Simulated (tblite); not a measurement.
# C3H9Ge (SMILES CC[CH2][GeH2]): GFN1-xTB

Aim: the electronic atomisation energy of C3H9Ge at GFN1-xTB, from 4 runs. 

Program for the calculation: tblite 0.8.0.

**1. The molecule**

C3H9Ge has 13 atoms, charge 0, and is taken as a doublet. As SMILES, `CC[CH2][GeH2]`. Geometry: a GFN2-xTB relaxation, a rough one for these elements and not checked as a minimum. This is one conformer, not always the lowest.

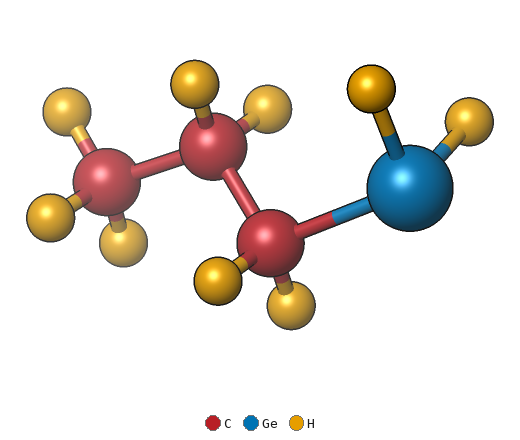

The structure, seen from a chosen angle (carbon red, germanium blue, hydrogen amber).

**2. Energy and forces at GFN1-xTB**

File xtb_job.py:

```python
"""GFN1-xTB energy and gradient"""
import json
import numpy as np
from tblite.interface import Calculator
from tblite.interface import symbols_to_numbers

geometry = """
C     -0.995210     1.279610    -0.810780
C     -0.418990     0.269780     0.179070
C      0.776580    -0.457330    -0.406990
Ge     1.468030    -1.772880     0.972120
H     -1.320360     0.778670    -1.720410
H     -1.849940     1.791260    -0.373880
H     -0.246310     2.022590    -1.076950
H     -1.192590    -0.453860     0.449480
H     -0.120050     0.789490     1.093110
H      1.569920     0.244440    -0.663940
H      0.497910    -0.994280    -1.314090
H      0.197340    -2.579660     1.401410
H      1.633660    -0.917850     2.271840
"""
lines = [l.split() for l in geometry.strip().splitlines()]
symbols = [l[0] for l in lines]
numbers = np.array(symbols_to_numbers(symbols))
positions = np.array([l[1:4] for l in lines], float) / 0.5291772

xtb = Calculator("GFN1-xTB", numbers, positions, charge=0, uhf=1)
xtb.set("verbosity", 0)
xtb.set("accuracy", 0.1)
xtb.add("spin-polarization", 1.0)
wfn = xtb.singlepoint()

print(f"total energy: {wfn.get('energy') * 27.211386:.8f} eV")
eps = np.atleast_2d(wfn.get("orbital-energies")) * 27.211386
occ = np.atleast_2d(wfn.get("orbital-occupations"))
filled = occ.sum(axis=0) if eps.shape[0] == 1 else occ[0]
homo = np.nonzero(filled > 0.5)[0].max()
print("  MO   occupation   energy/eV")
for i in range(max(0, homo - 4), min(eps.shape[1], homo + 5)):
    print(f"{i + 1:4d} {filled[i]:10.4f} {eps[0, i]:12.4f}")
mu = wfn.get("dipole") * 2.541746
print(f"Dipole moment: {np.linalg.norm(mu):.4f} D, components " + " ".join(f"{c:.4f}" for c in mu))
q = wfn.get("charges")
g = wfn.get("gradient")
print("atom     charge      dE/dx        dE/dy        dE/dz   (Eh/bohr)")
for i, s in enumerate(symbols):
    print(f"{s:<2}{i + 1:<3} {q[i]:9.4f} {g[i, 0]:12.7f} {g[i, 1]:12.7f} {g[i, 2]:12.7f}")
print(f"gradient norm {np.linalg.norm(g):.6f} Eh/bohr")
out = {k: np.asarray(wfn.get(k)).tolist() for k in ("energy", "gradient", "charges", "dipole", "orbital-energies", "orbital-occupations")}
out.update(symbols=symbols, positions=(positions * 0.529177210903).tolist())
json.dump(out, open("results.json", "w"))
```

The run is started by

```
python xtb_job.py
```

The log of the run:

```text
total energy: -348.41094904 eV
  MO   occupation   energy/eV
   9     1.0000     -13.2578
  10     1.0000     -13.0656
  11     1.0000     -12.7453
  12     1.0000     -12.2049
  13     1.0000     -10.2881
  14     0.0000      -6.4223
  15     0.0000      -5.8268
  16     0.0000      -5.4415
  17     0.0000      -5.1358
Dipole moment: 1.6089 D, components -0.1536 0.8528 -1.3556
atom     charge      dE/dx        dE/dy        dE/dz   (Eh/bohr)
C 1     -0.0845   -0.0001996    0.0002058    0.0003137
C 2     -0.0195    0.0018849   -0.0016404    0.0000180
C 3     -0.1042   -0.0057942    0.0078059   -0.0052018
Ge4      0.0961    0.0147326   -0.0072547   -0.0097244
H 5      0.0298    0.0003506    0.0011027    0.0011833
H 6      0.0326    0.0012848   -0.0004093   -0.0014081
H 7      0.0298   -0.0014437   -0.0009725    0.0001441
H 8      0.0290    0.0025198    0.0005800   -0.0008676
H 9      0.0290    0.0005459   -0.0017253   -0.0021522
H 10     0.0398   -0.0021866   -0.0016799    0.0020437
H 11     0.0398   -0.0001796    0.0008206    0.0030028
H 12    -0.0590   -0.0102560   -0.0035410    0.0036181
H 13    -0.0586   -0.0012588    0.0067082    0.0090303
gradient norm 0.028242 Eh/bohr
```

Wall time 0.43 s (1 thread of Intel Xeon at 2.50GHz (Skylake/Cascade Lake), shared host).

**3. The C atom: the energy at GFN1-xTB**

File input.xyz:

```xyz
1

C      0.000000     0.000000     0.000000
```

File script.py:

```python
# GFN1-xTB single point with ASE
import json
import numpy as np
from ase.io import read
from tblite.ase import TBLite
from ase.units import kJ, mol as mol_
from ase.units import Debye

molecule = read("input.xyz")
start = molecule.get_positions()

molecule.calc = TBLite(
    method="GFN1-xTB",
    multiplicity=3,
    accuracy=0.1,
    spin_polarization=1.0,
)
print(f"E: {molecule.get_potential_energy() / (kJ / mol_):.6f} kJ/mol")
print(f"Dipole: {np.linalg.norm(molecule.get_dipole_moment()) / Debye:.4f} D")
print("Charges:", np.round(molecule.get_charges(), 4))
json.dump(dict(energy=molecule.get_potential_energy(), forces=molecule.get_forces().tolist(), dipole=molecule.get_dipole_moment().tolist(), charges=molecule.get_charges().tolist(),
               symbols=molecule.get_chemical_symbols(), start=start.tolist(), final=molecule.positions.tolist()), open("results.json", "w"))
```

Run the same way, it converges to -1.78467 Eh (log not shown).

**4. The Ge atom: a single-point energy at GFN1-xTB**

File molecule.xyz:

```xyz
1

Ge     0.000000     0.000000     0.000000
```

File job.py:

```python
import json
import numpy as np
from ase.io import read
from tblite.ase import TBLite
from ase.units import Debye

atoms = read("molecule.xyz")
start = atoms.get_positions()

atoms.calc = TBLite(
    method="GFN1-xTB",
    multiplicity=3,
    accuracy=0.1,
    spin_polarization=1.0,
    verbosity=0,
)
print(f"E: {atoms.get_potential_energy():.6f} eV")
print(f"Dipole: {np.linalg.norm(atoms.get_dipole_moment()) / Debye:.4f} D")
print("Charges:", np.round(atoms.get_charges(), 4))
json.dump(dict(energy=atoms.get_potential_energy(), forces=atoms.get_forces().tolist(), dipole=atoms.get_dipole_moment().tolist(), charges=atoms.get_charges().tolist(),
               symbols=atoms.get_chemical_symbols(), start=start.tolist(), final=atoms.positions.tolist()), open("results.json", "w"))
```

Run the same way, it converges to -1.54255 Eh (log not shown).

**5. The H atom: the energy at GFN1-xTB**

File calc.py:

```python
import json
import numpy as np
from tblite.interface import Calculator

symbols = ["H"]
numbers = np.array([1])
positions = np.array([  # bohr
    [0.000000, 0.000000, 0.000000],
])

xtb = Calculator("GFN1-xTB", numbers, positions, charge=0, uhf=1)
xtb.set("accuracy", 0.1)
xtb.add("spin-polarization", 1.0)
result = xtb.singlepoint()

print(f"Energy: {result.get('energy'):.8f} Eh")
eps = np.atleast_2d(result.get("orbital-energies")) * 27.211386
occ = np.atleast_2d(result.get("orbital-occupations"))
filled = occ.sum(axis=0) if eps.shape[0] == 1 else occ[0]
homo = np.nonzero(filled > 0.5)[0].max()
print("  MO   occupation   energy/eV")
for i in range(max(0, homo - 4), min(eps.shape[1], homo + 5)):
    print(f"{i + 1:4d} {filled[i]:10.4f} {eps[0, i]:12.4f}")
mu = result.get("dipole") * 2.541746
print(f"|mu|: {np.linalg.norm(mu):.4f} D, components " + " ".join(f"{c:.4f}" for c in mu))
q = result.get("charges")
print("Charges:", " ".join(f"{s}{i + 1}={c:+.4f}" for i, (s, c) in enumerate(zip(symbols, q))))
out = {k: np.asarray(result.get(k)).tolist() for k in ("energy", "gradient", "charges", "dipole", "orbital-energies", "orbital-occupations")}
out.update(symbols=symbols, positions=(positions * 0.529177210903).tolist())
json.dump(out, open("results.json", "w"))
```

Run the same way, it converges to -0.43724 Eh (log not shown).

**6. Summary of results**

At GFN1-xTB:

```
                          quantity         value
            molecule: total energy  -12.80387 Eh
           molecule: dipole moment        1.61 D
    molecule: HOMO energy (α spin)     -10.29 eV
    molecule: LUMO energy (α spin)      -6.42 eV
molecule: largest force on an atom    0.981 eV/Å
              C atom: total energy   -1.78467 Eh
             C atom: dipole moment        0.00 D
  C atom: largest force on an atom    0.000 eV/Å
             Ge atom: total energy   -1.54255 Eh
            Ge atom: dipole moment        0.00 D
 Ge atom: largest force on an atom    0.000 eV/Å
              H atom: total energy   -0.43724 Eh
             H atom: dipole moment        0.00 D
      H atom: HOMO energy (α spin)     -12.87 eV
  H atom: largest force on an atom    0.000 eV/Å
     electronic atomisation energy     53.664 eV
```

In words: Taking the molecule apart into free atoms costs 53.66 eV (1238 kcal/mol), before zero-point energy and without spin-orbit coupling. The largest force (molecule) is 0.98 eV/Å: the shape isn't a stationary point for this species at this level. Tight-binding and semi-empirical models aren't fitted to free atoms, so this value can be far from the true one. Mulliken charges (molecule) run from -0.10 on C3 to +0.10 on Ge4.
